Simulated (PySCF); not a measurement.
C$_{4}$H$_{8}$O$_{2}$Si$_{2}$ (SMILES O=C(O)C#C[SiH2]C[SiH3])

```xyz
16

O     3.9867   -1.5465    0.7547
C     3.7273   -0.5271    0.1692
O     4.6615    0.2908   -0.3378
C     2.3961   -0.0378   -0.0718
C     1.2619    0.3351   -0.2529
Si   -0.4988    0.8787   -0.5117
C    -1.6171   -0.4274    0.2917
Si   -3.4846   -0.0960    0.1610
H     5.5457   -0.0662   -0.1599
H    -0.6328    2.1893    0.1317
H    -0.7066    0.9630   -1.9607
H    -1.4003   -1.3985   -0.1559
H    -1.3500   -0.5195    1.3456
H    -4.2225   -1.1767    0.8197
H    -3.8018    1.1777    0.8109
H    -3.8723   -0.0300   -1.2499
```

Geometry: GFN2-xTB.

The calculation used PBE0/pcSseg-1, SCF density, gas phase, non-relativistic (PySCF 2.14.0).

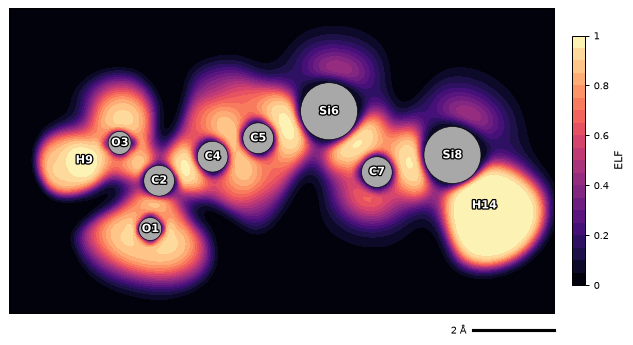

Figure 1. ELF on the plane of atoms C5, Si6 and C7. Grey discs cover the atomic cores.

Q: What do the fields say about this system?

A: The section cuts through O, C, Si and H sites.
C–O (1.20 Å): the ELF peaks at about 0.85 between the atoms; a multiple bond.
C–C (1.21 Å): the ELF peaks at about 0.85 between the atoms (a short, multiple covalent bond).
C–Si (1.86 Å): the ELF peaks at about 0.95 between the atoms, as expected for a shared electron pair.
O–H (0.97 Å): the ELF climbs to about 1 towards the hydrogen, as it does in any bond to H: an ordinary covalent bond to hydrogen.
C–O (1.34 Å): the ELF peaks at about 0.90 between the atoms, as expected for a shared but strongly polarised pair.
The ELF also peaks beside O1 and O3, away from the bonds: lone-pair regions.

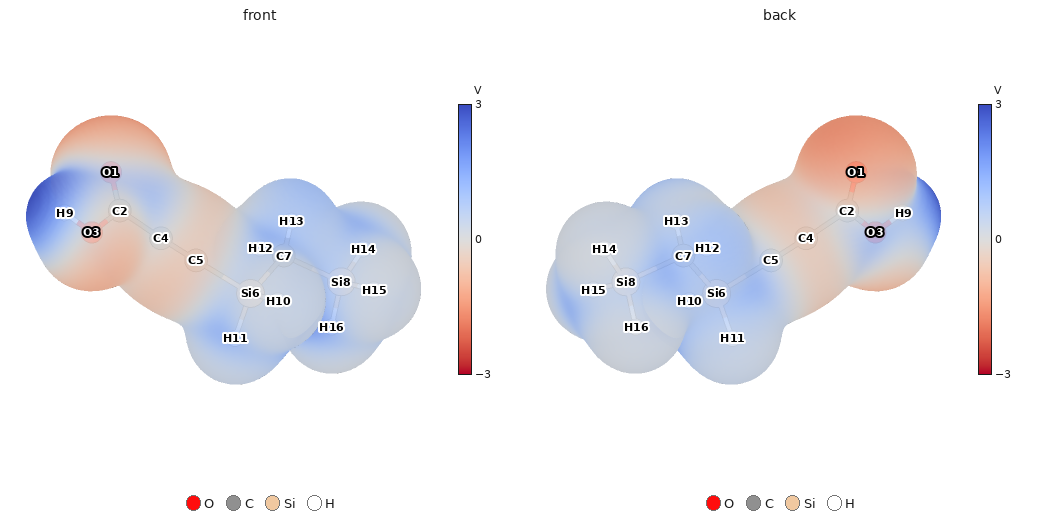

Figure 2. The electrostatic potential painted on the density surface at 0.002 e/bohr³, seen from the front and from behind; the colour scale runs from red (negative) to blue (positive).

Q: Where is the surface potential most negative and most positive?

A: The most negative region (about −1.6 V, or −37 kcal/mol for a unit charge) lies over O1, the most positive (about +2.7 V, or +62 kcal/mol for a unit charge) over H9. O1 is a likely acceptor of a hydrogen bond.

Q: How polar is the molecule by this calculation?

A: Its dipole moment is 1.26 D.

Cost: the PBE0/pcSseg-1 NMR shielding run behind this (16 atoms in its input) needed 36 s of wall time on one thread of Arm Neoverse V2, with a peak memory of 0.86 GiB. The host was shared, so the time is rough.
